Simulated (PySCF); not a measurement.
# NMR shielding calculation, with input and output: C4H6F2S2

C4H6F2S2, computed with GIAO mPW1PW91/pcSseg-1 NMR shielding, non-relativistic, IEF-PCM tetrahydrofuran (PySCF 2.14.0).

The geometry comes from this level: GFN2-xTB. It belongs to a series of runs on one base structure; here: solvent tetrahydrofuran; mPW1PW91/pcSseg-1; grid level 3; conv 1e-08. Figures and captions count atoms from 1; the log counts them from 0 in places.

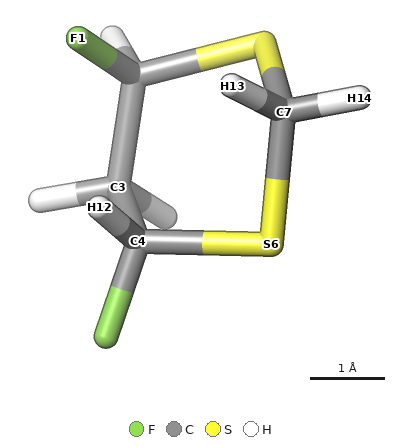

The structure (stick view, seen at a tilt; atoms are numbered from 1 in the order of the input). Bond lengths as drawn: C–C 1.52 Å, C–F 1.36 to 1.37 Å, C–H 1.09 to 1.10 Å and C–S 1.81 to 1.84 Å.

**Results in brief**

| quantity | value |
| --- | --- |
| outcome | converged |
| total energy | −1151.987511 hartree |
| HOMO | −6.80 eV |
| LUMO | 0.10 eV |
| dipole moment | 1.71 D |
| isotropic shielding, F | 368.0 to 369.9 ppm |
| isotropic shielding, C | 83.8 to 146.5 ppm |
| isotropic shielding, S | 414.9 to 417.0 ppm |
| isotropic shielding, H | 25.3 to 29.4 ppm |
| hardware | 1 CPU thread, shared host |
| wall time | 54 s |
| peak memory | 0.96 GiB |

**Notes**

Settings noted for this run: solvent tetrahydrofuran; mPW1PW91/pcSseg-1; grid level 3; conv 1e-08.

**Input file**
```
{"job": {"kind": "nmr", "xc": "mPW1PW91", "basis": "pcSseg-1", "solvent": "tetrahydrofuran", "pop": false, "grid": 3, "scf": {"conv": 1e-08}}, "charge": 0, "multiplicity": 1}
F      0.388645    -1.757331    -0.866066
C     -0.107106    -1.349927     0.347042
C     -1.216515    -0.330369     0.133873
C     -0.764960     0.862838    -0.699409
F     -1.848995     1.609932    -1.041722
S      0.402829     1.945357     0.224177
C      1.715703     0.703827     0.357130
S      1.256450    -0.720789     1.385144
H     -0.478640    -2.243396     0.858969
H     -2.040420    -0.813019    -0.400255
H     -1.580253     0.013561     1.103774
H     -0.279438     0.549339    -1.632779
H      1.990349     0.347483    -0.634517
H      2.561672     1.182023     0.842473
```

The first line tells a small driver script what to run in PySCF; the rest is the geometry in Å.

Launch command:
```bash
OMP_NUM_THREADS=1 python <driver script> task.json out
```

**Output**
```
final grid: 181608 points
cycle   1  E = -1151.9083333446  dE =  1.069e+00  |g| = 6.735e-01  |ddm| = 3.493e+00
cycle   2  E = -1151.8344392535  dE =  7.389e-02  |g| = 9.806e-01  |ddm| = 1.039e+00
cycle   3  E = -1151.9866073809  dE = -1.522e-01  |g| = 6.306e-02  |ddm| = 6.330e-01
cycle   4  E = -1151.9873068476  dE = -6.995e-04  |g| = 3.022e-02  |ddm| = 7.586e-02
cycle   5  E = -1151.9875066254  dE = -1.998e-04  |g| = 4.521e-03  |ddm| = 2.771e-02
cycle   6  E = -1151.9875111105  dE = -4.485e-06  |g| = 1.403e-03  |ddm| = 5.728e-03
cycle   7  E = -1151.9875114603  dE = -3.499e-07  |g| = 2.978e-04  |ddm| = 1.476e-03
cycle   8  E = -1151.9875114739  dE = -1.358e-08  |g| = 1.252e-04  |ddm| = 2.966e-04
cycle   9  E = -1151.9875114763  dE = -2.418e-09  |g| = 2.778e-05  |ddm| = 1.085e-04
converged SCF energy = -1151.9875114763

GIAO shielding tensors (ppm)
atom      isotropic    diamagn.    paramagn.     s11        s22        s33       span
  0 F      367.985     476.493    -108.508    281.892    395.006    427.058    145.166
  1 C       83.828     243.796    -159.968     44.498     79.419    127.565     83.067
  2 C      140.383     248.491    -108.108    126.674    140.952    153.523     26.849
  3 C       88.175     244.274    -156.099     50.356     75.253    138.916     88.561
  4 F      369.945     470.617    -100.673    302.092    376.717    431.026    128.934
  5 S      414.895    1054.621    -639.726    255.856    437.629    551.201    295.345
  6 C      146.470     251.708    -105.238    111.993    155.441    171.976     59.983
  7 S      417.042    1054.770    -637.728    230.581    467.751    552.793    322.212
  8 H       25.331      27.888      -2.556     22.526     23.702     29.766      7.240
  9 H       28.565      28.478       0.087     24.856     27.139     33.699      8.842
 10 H       29.388      28.660       0.728     26.739     27.748     33.677      6.938
 11 H       25.454      29.004      -3.550     23.026     26.381     26.956      3.930
 12 H       26.918      29.279      -2.360     21.131     26.707     32.916     11.785
 13 H       27.898      28.217      -0.319     21.377     26.138     36.179     14.802
```

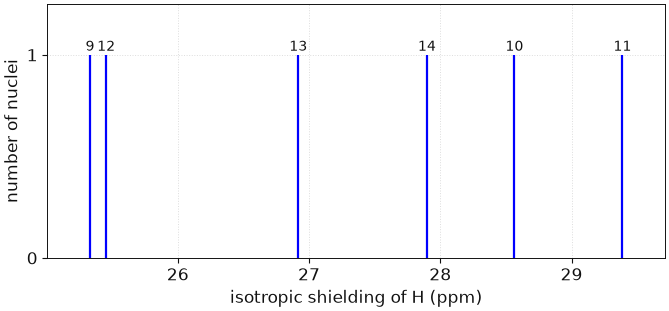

Isotropic shieldings of the hydrogen nuclei in this fixed geometry, labelled by atom number; shielding grows to the right, so chemical shift grows to the left. The least shielded is H9 (25.3 ppm), the most shielded H11 (29.4 ppm).

Hardware used: one thread of Arm Neoverse N1. The machine was shared with other jobs.
